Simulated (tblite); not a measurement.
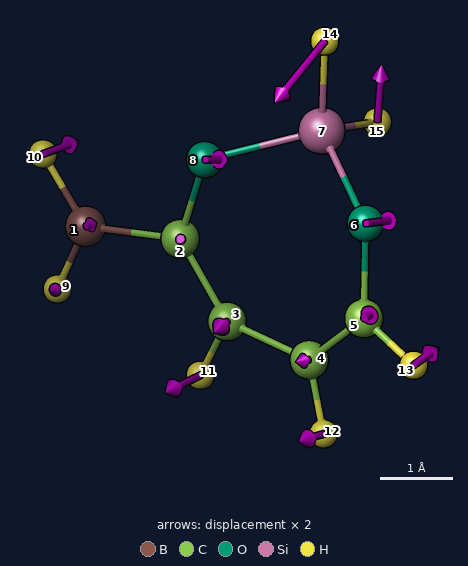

A relaxation of C₄H₇BO₂Si. The starting structure is drawn; purple arrows show the displacements, magnified 2 times. The two geometries are superimposed by the best rigid fit.

The picture is a ball-and-stick view, seen at a tilt.

Theory: tblite, GFN2-xTB geometry optimisation, gas phase. 

Atoms of which element are displaced furthest, and by how much?

Hydrogen: up to 0.69 Å, against 0.43 Å for oxygen.

Describe the change and its energy.

The largest move after the best rigid fit is that of H14, 0.69 Å. Largest moves by element: H 0.69 Å, O 0.43 Å, C 0.21 Å, B 0.12 Å, Si 0.03 Å. Some distances before and after: Si7–O8 1.729 → 1.609 Å, O6–Si7 1.722 → 1.645 Å, C3–C4 1.505 → 1.435 Å, C5–O6 1.389 → 1.330 Å. Among the angles between lasting bonds that change: C2–O8–Si7 122.5° → 134.4°, H14–Si7–H15 110.8° → 119.7°, O6–Si7–O8 106.2° → 114.0°. Groups turn about O6–Si7 by about 40°, Si7–O8 by about 35°. The energy falls by 58.5 kJ/mol in 73 geometry steps. The run took 0.79 s on 1 thread of Arm Neoverse N1, with other jobs on the host.
